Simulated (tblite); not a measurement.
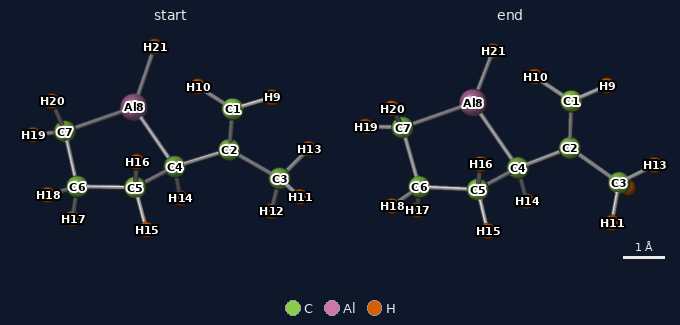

The structure of C7H13Al before (left) and after (right) a relaxation, at one scale.

The picture is a ball-and-stick view, seen face on.

All numbers below come from tblite, GFN2-xTB geometry optimisation, gas phase. 

### Summarise the run.

The largest move after the best rigid fit is that of H13, 1.22 Å. By element the largest moves are H 1.22 Å, C 0.36 Å, Al 0.33 Å. Among the contacts that change: C1–Al8 3.400 → 2.994 Å, Al8–H21 1.600 → 1.539 Å, C7–Al8 1.966 → 2.001 Å, C3–H11 1.120 → 1.090 Å. Among the angles between lasting bonds that change: Al8–C4–H14 104.6° → 123.4°, C7–Al8–H21 120.4° → 135.2°, Al8–C7–H19 110.9° → 120.6°. Among other motions, torsion angles change about C2–C3 by about 60°. Over 141 geometry steps the energy falls by 18.6 kcal/mol. Cost: 2 s on 1 thread of Arm Neoverse N1, on a shared host.
